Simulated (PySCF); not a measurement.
# Run report: C4H9NO, spin–spin coupling calculation

The run: spin–spin coupling calculation of C4H9NO. Method and program: B3LYP/pcJ-1 indirect spin-spin coupling, non-relativistic, gas phase (PySCF 2.14.0).

The geometry comes from this level: PBE0-D3(BJ)/def2-SVP. Figures and captions count atoms from 1; the log counts them from 0 in places.

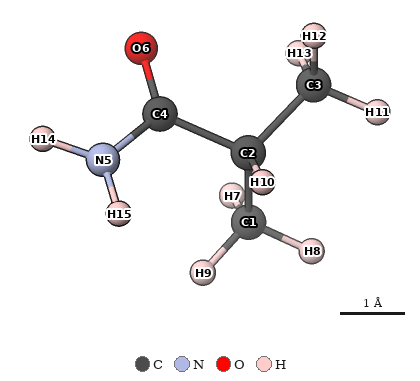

*The input geometry (ball-and-stick view, seen at a tilt; atoms are numbered from 1 in the order of the input).*

## The input
```
{"job": {"kind": "j", "xc": "B3LYP", "basis": "pcJ-1"}, "charge": 0, "multiplicity": 1}
C     -0.646515    -1.320654    -0.022960
C     -0.062914     0.085765    -0.178438
C     -1.144476     1.123026    -0.430337
C      0.730200     0.441859     1.077713
N      1.980416    -0.091582     1.134406
O      0.273122     1.120226     1.974265
H     -1.321028    -1.359816     0.846528
H     -1.226366    -1.601692    -0.915276
H      0.137845    -2.078263     0.125579
H      0.639723     0.076966    -1.031814
H     -1.724120     0.871339    -1.331096
H     -0.715568     2.126940    -0.561387
H     -1.826968     1.171062     0.430310
H      2.536397     0.070017     1.963573
H      2.370258    -0.635201     0.379360
```

The first line tells a small driver script what to run in PySCF; the rest is the geometry in Å.

Run on 1 CPU thread, shared host.

Run as:
```bash
OMP_NUM_THREADS=1 python <driver script> task.json out
```

## Output
```
coarse grid: 12072 points
cycle   1  E = -287.6352294225  dE =  6.592e-01  |g| = 9.350e-01  |ddm| = 2.950e+00
cycle   2  E = -286.9631833874  dE =  6.720e-01  |g| = 2.039e+00  |ddm| = 2.804e+00
cycle   3  E = -287.7913438588  dE = -8.282e-01  |g| = 2.975e-01  |ddm| = 2.293e+00
cycle   4  E = -287.8086675677  dE = -1.732e-02  |g| = 1.084e-01  |ddm| = 2.677e-01
cycle   5  E = -287.8109200694  dE = -2.253e-03  |g| = 2.101e-02  |ddm| = 6.539e-02
cycle   6  E = -287.8110013746  dE = -8.131e-05  |g| = 8.215e-03  |ddm| = 1.820e-02
cycle   7  E = -287.8110158123  dE = -1.444e-05  |g| = 1.664e-03  |ddm| = 6.842e-03
cycle   8  E = -287.8110163540  dE = -5.417e-07  |g| = 5.223e-04  |ddm| = 1.855e-03
final grid: 115384 points
cycle   9  E = -287.8665303136  dE = -1.249e-04  |g| = 7.420e-03  |ddm| = 2.084e-02
cycle  10  E = -287.8665111721  dE =  1.914e-05  |g| = 1.222e-02  |ddm| = 1.216e-02
cycle  11  E = -287.8665401751  dE = -2.900e-05  |g| = 2.509e-03  |ddm| = 9.192e-03
cycle  12  E = -287.8665412947  dE = -1.120e-06  |g| = 5.621e-04  |ddm| = 2.250e-03
cycle  13  E = -287.8665413538  dE = -5.904e-08  |g| = 9.630e-05  |ddm| = 3.861e-04
cycle  14  E = -287.8665413557  dE = -1.949e-09  |g| = 2.172e-05  |ddm| = 8.532e-05
cycle  15  E = -287.8665413558  dE = -8.322e-11  |g| = 8.600e-06  |ddm| = 2.021e-05
```

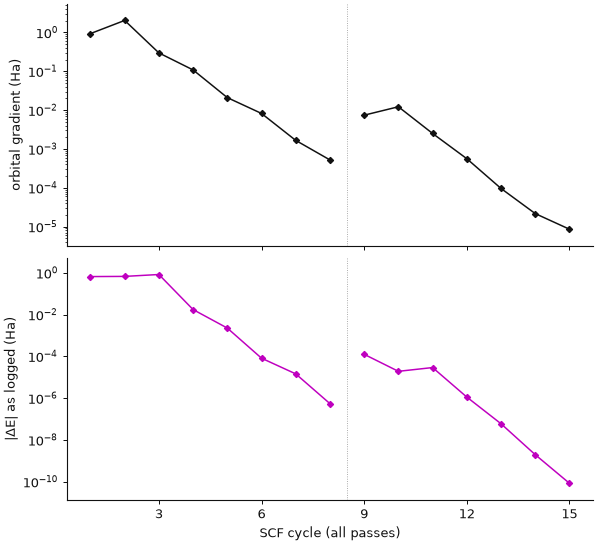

*Convergence of the self-consistent field: orbital gradient and size of the energy change against the SCF cycle. The dotted line marks the change from a coarse to the final integration grid.*

The first 8 cycles use a coarse grid, the final grid takes over at cycle 9, and the field converges after 15 cycles in all.

```
converged SCF energy = -287.8665413558

Indirect spin-spin couplings (Hz)
  i      j    bonds     total        FC       PSO       DSO        SD
  0 C    1 C    1     33.744    33.889    -0.368     0.223         -
  0 C    2 C    2     -0.075     0.119    -0.196     0.003         -
  0 C    3 C    2     -1.328    -1.183    -0.217     0.072         -
  0 C    4 N    3      0.165     0.163    -0.001     0.002     0.001
  0 C    5 O    3     -0.195    -0.224     0.003     0.027         -
  0 C    6 H    1    135.048   133.375     0.987     0.686         -
  0 C    7 H    1    135.173   133.439     1.084     0.650         -
  0 C    8 H    1    132.450   130.657     1.117     0.676         -
  0 C    9 H    2     -4.366    -4.352     0.082    -0.096         -
  0 C   10 H    3      2.926     2.926    -0.011     0.011         -
  0 C   11 H    3     12.228    12.265     0.405    -0.441         -
  0 C   12 H    3      3.287     3.294    -0.020     0.013         -
  0 C   13 H    4     -0.634    -0.616     0.345    -0.363         -
  0 C   14 H    4     -0.273    -0.271    -0.072     0.070         -
  1 C    2 C    1     39.513    39.860    -0.571     0.224         -
  1 C    3 C    1     50.582    51.707    -1.467     0.343         -
  1 C    4 N    2    -10.506   -10.734     0.209    -0.007     0.026
  1 C    5 O    2     -1.922    -2.804     0.861     0.022         -
  1 C    6 H    2     -3.598    -3.665     0.103    -0.036         -
  1 C    7 H    2     -3.363    -3.420     0.123    -0.066         -
  1 C    8 H    2     -2.503    -2.531     0.099    -0.071         -
  1 C    9 H    1    128.698   126.772     0.792     1.134         -
  1 C   10 H    2     -2.201    -2.226     0.098    -0.072         -
  1 C   11 H    2     -3.263    -3.261     0.066    -0.068         -
  1 C   12 H    2     -5.254    -5.369     0.144    -0.028         -
  1 C   13 H    3      7.024     7.102     0.493    -0.571         -
  1 C   14 H    3      0.149     0.166    -0.177     0.161         -
  2 C    3 C    2     -1.130    -1.047    -0.139     0.056         -
  2 C    4 N    3     -0.352    -0.356    -0.027     0.030     0.001
  2 C    5 O    3     -1.581    -1.766     0.192    -0.007         -
  2 C    6 H    3      3.060     3.071    -0.019     0.007         -
  2 C    7 H    3      2.542     2.543    -0.014     0.013         -
  2 C    8 H    3     11.141    11.187     0.391    -0.438         -
  2 C    9 H    2     -2.721    -2.688     0.078    -0.111         -
  2 C   10 H    1    131.821   129.959     1.196     0.666         -
  2 C   11 H    1    134.600   132.843     1.073     0.684         -
  2 C   12 H    1    137.370   135.733     0.917     0.719         -
  2 C   13 H    4      1.314     1.346     0.370    -0.403         -
  2 C   14 H    4      0.371     0.403     0.240    -0.272         -
  3 C    4 N    1    -15.877   -19.188     3.445    -0.119    -0.015
  3 C    5 O    1     29.418    15.538    13.987    -0.108         -
  3 C    6 H    3      2.551     2.499    -0.183     0.235         -
  3 C    7 H    3     10.500    10.460     0.345    -0.305         -
  3 C    8 H    3      1.916     1.891    -0.185     0.210         -
  3 C    9 H    2     -4.607    -4.505    -0.306     0.203         -
  3 C   10 H    3     10.579    10.604     0.300    -0.324         -
  3 C   11 H    3      1.827     1.861    -0.209     0.175         -
  3 C   12 H    3      2.314     2.565    -0.371     0.120         -
  3 C   13 H    2     -0.833     0.374    -0.749    -0.458         -
  3 C   14 H    2      5.884     7.085    -0.728    -0.473         -
  4 N    5 O    2      0.636     2.183    -2.446    -0.020     0.920
  4 N    9 H    3     -0.494    -0.516     0.053    -0.055     0.024
  4 N   10 H    4     -0.423    -0.421    -0.139     0.137     0.001
  4 N   13 H    1    -95.616   -92.760    -2.232    -0.323    -0.302
  4 N   14 H    1    -94.860   -91.723    -2.450    -0.328    -0.359
  5 O    7 H    4     -0.255    -0.231    -0.231     0.207         -
  5 O    9 H    3     -1.097    -1.391     0.002     0.292         -
  5 O   10 H    4     -0.676    -0.711    -0.169     0.205         -
  5 O   12 H    4     -0.170    -0.325     0.299    -0.144         -
  5 O   13 H    3      1.192    -0.413     1.526     0.079         -
  5 O   14 H    3     -1.083    -2.496     0.955     0.457         -
  6 H    7 H    2    -13.912   -14.004     2.444    -2.352         -
  6 H    8 H    2    -13.957   -14.063     2.362    -2.256         -
  6 H    9 H    3     15.844    15.921     2.582    -2.659         -
  6 H   10 H    4     -0.380    -0.280     0.447    -0.547         -
  6 H   11 H    4     -0.410    -0.332     1.470    -1.548         -
  6 H   12 H    4     -0.263    -0.300    -1.261     1.297         -
  7 H    8 H    2    -13.661   -13.765     2.503    -2.399         -
  7 H    9 H    3      4.449     4.527     0.235    -0.312         -
  7 H   10 H    4     -0.199    -0.227    -1.225     1.252         -
  7 H   12 H    4     -0.428    -0.326     0.424    -0.526         -
  7 H   14 H    5     -0.194    -0.154     0.608    -0.647         -
  8 H    9 H    3      4.096     4.153     0.112    -0.168         -
  8 H   11 H    4      3.403     3.457     1.715    -1.769         -
  8 H   12 H    4     -0.390    -0.308     1.436    -1.519         -
  8 H   13 H    5     -0.153    -0.073     0.897    -0.977         -
  9 H   10 H    3      3.250     3.328     0.239    -0.316         -
  9 H   11 H    3      3.964     4.039     0.134    -0.209         -
  9 H   12 H    3     14.853    14.919     2.599    -2.666         -
  9 H   13 H    4      0.384     0.489     1.965    -2.070         -
 10 H   11 H    2    -13.125   -13.229     2.557    -2.453         -
 10 H   12 H    2    -13.005   -13.115     2.506    -2.396         -
 10 H   13 H    5      0.718     0.809     1.495    -1.586         -
 11 H   12 H    2    -15.252   -15.370     2.277    -2.159         -
 12 H   13 H    5     -0.213    -0.092     1.277    -1.397         -
 13 H   14 H    2      7.617     6.919     6.484    -5.785         -
```

## Key numbers

```json
{"quantity": "outcome", "value": "converged"}
{"quantity": "total energy", "value": "−287.866541 hartree"}
{"quantity": "HOMO", "value": "−6.93 eV"}
{"quantity": "LUMO", "value": "0.52 eV"}
{"quantity": "dipole moment", "value": "3.72 D"}
{"quantity": "wall time", "value": "27 s"}
{"quantity": "peak memory", "value": "1.1 GiB"}
```

Hardware used: one thread of Intel Xeon at 2.3 GHz. The machine was shared with other jobs.
